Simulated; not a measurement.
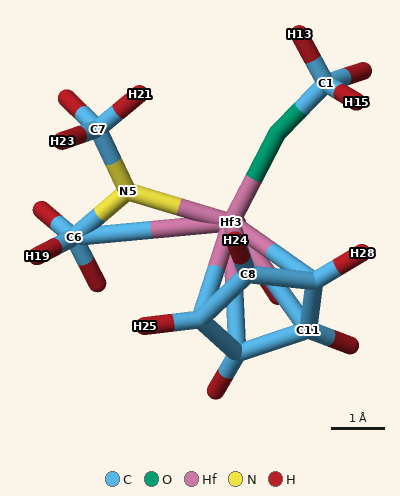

Figure 1. The structure (stick view, seen at a tilt; atoms are numbered from 1 in the order of the input). Sticks mark near contacts.

**Single-point calculation of C₈H₁₆HfN₂O**

C₈H₁₆HfN₂O, set up with RKS PBE0-DH/def2-TZVP.

The geometry comes from this level: PBE0-D4/def2-TZVP.

The input
```yaml
crystal:
  periodic: [false, false, false]
  atoms:
    - {symbol: C, position_ang: [-1.370994, -1.507772, -2.699808]}
    - {symbol: O, position_ang: [-1.060913, -0.848613, -1.524823]}
    - {symbol: Hf, position_ang: [-0.254430, -0.376225, 0.166408]}
    - {symbol: N, position_ang: [-1.394001, -1.094602, 1.722813]}
    - {symbol: N, position_ang: [-0.652514, 1.635030, 0.242608]}
    - {symbol: C, position_ang: [-0.495558, 2.387208, 1.460803]}
    - {symbol: C, position_ang: [-0.926574, 2.487401, -0.884802]}
    - {symbol: C, position_ang: [2.137341, -0.584029, -0.589344]}
    - {symbol: C, position_ang: [2.176919, 0.038854, 0.680014]}
    - {symbol: C, position_ang: [1.759326, -0.906599, 1.637831]}
    - {symbol: C, position_ang: [1.472466, -2.116204, 0.963245]}
    - {symbol: C, position_ang: [1.715853, -1.919330, -0.408635]}
    - {symbol: H, position_ang: [-1.721126, -0.798591, -3.459459]}
    - {symbol: H, position_ang: [-2.164451, -2.247217, -2.538237]}
    - {symbol: H, position_ang: [-0.496515, -2.032264, -3.107432]}
    - {symbol: H, position_ang: [-1.171379, -1.792018, 2.414917]}
    - {symbol: H, position_ang: [-2.363090, -0.828125, 1.834364]}
    - {symbol: H, position_ang: [-1.393831, 2.983717, 1.683556]}
    - {symbol: H, position_ang: [0.353206, 3.089270, 1.412987]}
    - {symbol: H, position_ang: [-0.333045, 1.720628, 2.312854]}
    - {symbol: H, position_ang: [-1.068095, 1.895334, -1.791759]}
    - {symbol: H, position_ang: [-1.841585, 3.079313, -0.727175]}
    - {symbol: H, position_ang: [-0.110995, 3.204827, -1.072364]}
    - {symbol: H, position_ang: [2.388399, -0.118860, -1.532121]}
    - {symbol: H, position_ang: [2.461271, 1.062252, 0.875855]}
    - {symbol: H, position_ang: [1.662745, -0.734690, 2.699733]}
    - {symbol: H, position_ang: [1.118663, -3.028958, 1.419724]}
    - {symbol: H, position_ang: [1.572929, -2.649757, -1.191753]}
basis:
  gaussian: {orbitals: def2-TZVP, fitting: {mean_field: cc-pVTZ-jkfit}}
hamiltonian: {xc: {name: PBE0-DH}}
scf: {lower_state_search: off}
outputs: {forces: true}
output: {forces: true}
```

Machine: 11 CPU threads, shared host.

Launch command:
```bash
dft run in.yaml --threads 11 --pin off --events-out ev --progress --plain --max-ram 174080MiB --backend cuda --devices 0, --max-vram 75GiB
```

Output
```
Error: YAML parse error: error: line 36 column 1: unknown field `outputs`, expected one of crystal, accuracy, basis, kpoints, hamiltonian, magnetization, projection, total_charge, correlation, batch, efield, external_charges, scf, relax, neb, saddle, md, ramp, phonons, dielectric, real_time, elastic, magnetic_configurations, gw, evaluate, workflow, output, checkpoint, execution
  --> <input>:36:1
   |
34 | hamiltonian: {xc: {name: PBE0-DH}}
35 | scf: {lower_state_search: off}
36 | outputs: {forces: true}
   | ^ unknown field `outputs`, expected one of crystal, accuracy, basis, kpoints, hamiltonian, magnetization, projection, total_charge, correlation, batch, efield, external_charges, scf, relax, neb, saddle, md, ramp, phonons, dielectric, real_time, elastic, magnetic_configurations, gw, evaluate, workflow, output, checkpoint, execution
37 | output: {forces: true}
   |
```

What the run reported

- outcome: refused by the program

A setting was made wrong on purpose: key. The program refused the input: “YAML parse error: error: line 36 column 1: unknown field `outputs`, expected one of crystal, accuracy, basis, kpoints, hamiltonian, magnetization, projection, total_charge, correlation, batch, efield, external_charges, scf, relax, neb, saddle, md, ramp, phonons, dielectric, real_time, elastic, magnetic_configurations, …”

Time and hardware: the run behind this (28 atoms in its input) lasted 0.05 s of wall time on one NVIDIA H100 GPU, with 11 threads of AMD EPYC 7R13. The machine was shared, so the time is rough. The program was a development build.
